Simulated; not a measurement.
Pu⁶⁵⁺ (Z = 94, 29 electrons); electrons: [Ar] 3d10 4s1 (high spin). Theory: scalar-relativistic Kohn-Sham, BLYP, spin-polarised, spherical densities, point nucleus (computed with the in-house radial solver).

Wanted: the electron density ρ(r) on a logarithmic scale.

The density falls from 3.1×10⁶ electrons/bohr³ at the inner end (r = 0.00053 bohr) to 0.001 at r = 0.655 bohr, a common measure of the size of an atom or ion. The highest occupied orbital, 4s up (⟨r⟩ = 0.275 bohr, −4887 eV), is also the most diffuse and sets the fall-off far out: over the last part drawn ln ρ falls by 30 per bohr, against 2√(−2ε) = 38 for the pure exponential. The steps in the slope mark the shells; the radial density has its minima at 0.017 and 0.077 bohr.

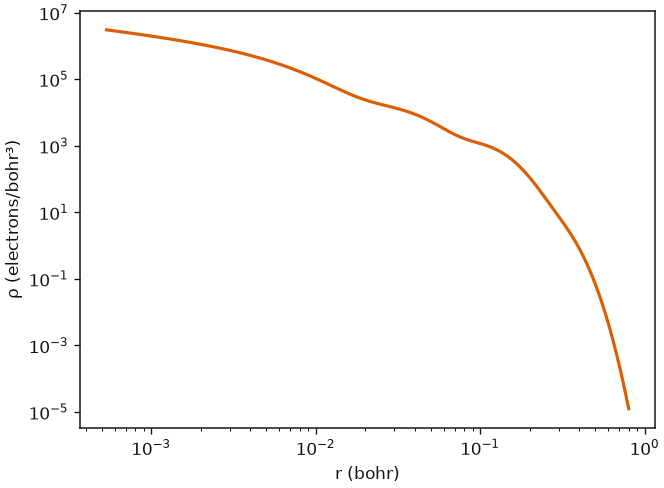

Cost: the run behind this took 0.27 s of wall time on one thread (processor not recorded).
